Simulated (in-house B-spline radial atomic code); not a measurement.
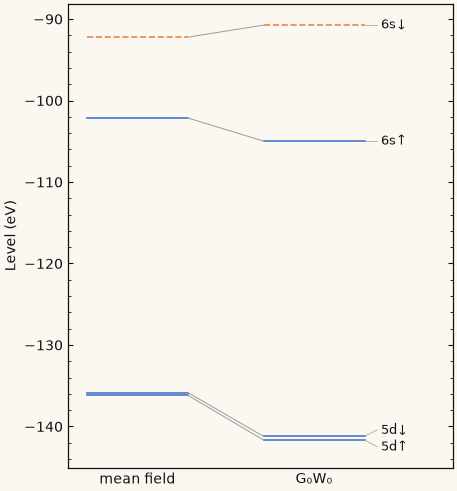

Mean-field and G₀W₀ levels (solid occupied, dashed empty) for Rn⁷⁺ ([Xe] 4f¹⁴ 5d¹⁰ 6s). All-electron spherical atom, scalar X2C, wB97X start, no spin-orbit coupling, Breit or QED terms; computed with a B-spline radial code. The quasi-particle equation is solved at full frequency; levels of low quasi-particle weight Z are left out.

### What does the figure show?

G₀W₀ moves the highest occupied level, 6s↑, from −102.14 to −104.98 eV (renormalisation factor Z = 0.98). The empty level 6s↓ goes from −92.22 to −90.75 eV.

```csv
Level,Mean field (eV),Σx − vxc (eV),Σc (eV),Z,G₀W₀ (eV)
6s↓,−92.22,4.52,−3.05,0.98,−90.75
6s↑,−102.14,−0.44,−2.39,0.98,−104.98
5d↓,−135.83,−4.94,−0.45,0.97,−141.22
5d↑,−136.16,−5.22,−0.29,0.96,−141.67
```

Note: relativistic terms absent here (spin-orbit coupling, Breit, QED) can be large for so heavy or highly charged an atom or ion.

The calculation behind this took 24 s of wall time on one thread of Arm Neoverse N1. The host was shared with other jobs, which can slow a run.
